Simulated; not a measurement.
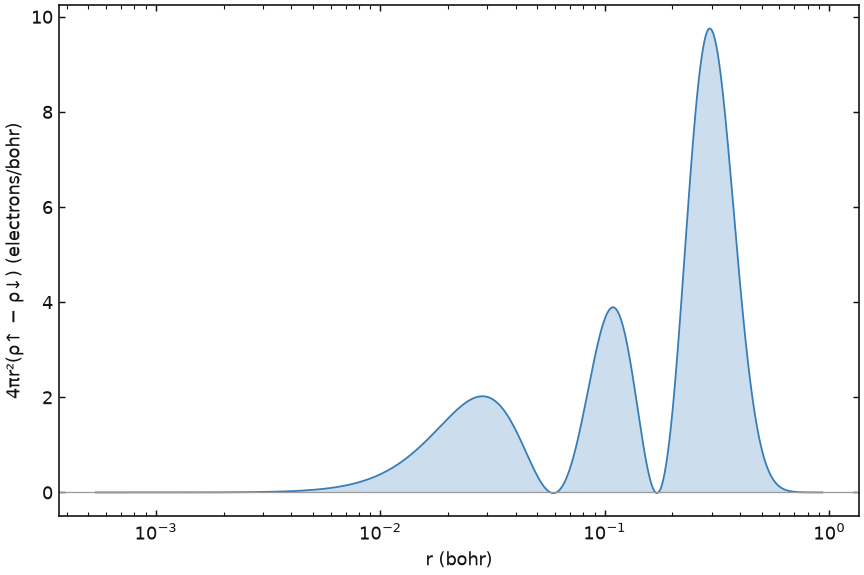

The neptunium ion Np⁶¹⁺; electrons: [Ar] 3d10 4s2 4p2 (high spin). Method: scalar-relativistic Kohn-Sham, LDA (Slater exchange, Perdew-Wang correlation), spin-polarised, spherical densities, finite nucleus; computed with the in-house radial solver.

The plot shows the radial spin density.

**Describe it and give its main numbers.**

The curve integrates to 2 unpaired electrons, held by 4p (+2). Its largest value, 9.75 electrons/bohr, lies near r = 0.29 bohr. Regions of the opposite sign are negligible.

Time and hardware: the run behind this took 0.15 s (wall time) on one thread (processor not recorded).
